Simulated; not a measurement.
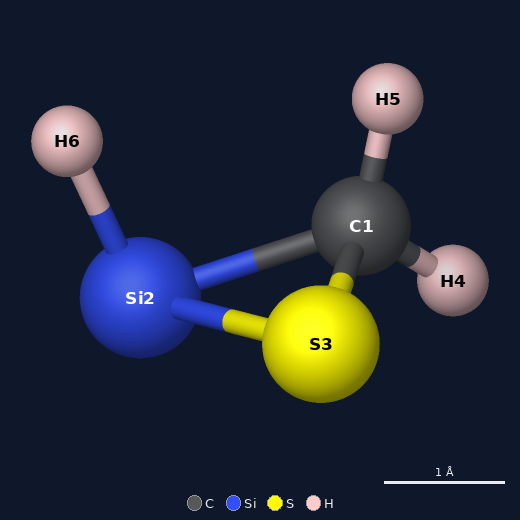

Numbered structure. State: charge −1, singlet. The computed structure is the end point of a PBE-D4/def2-SVPD optimisation. No frequency run is at hand to confirm it as a minimum.

Q: Describe the coordination of atom 2.

A: Si2 has 3 neighbours (C1 at 1.95, S3 at 2.30, H6 at 1.57 Å); the arrangement is trigonal pyramidal.

The calculation behind this (6 atoms in its input) took 18 s of wall time on 2 threads of Intel Xeon Platinum 8259CL. The host was shared with other jobs. The program was a development build.
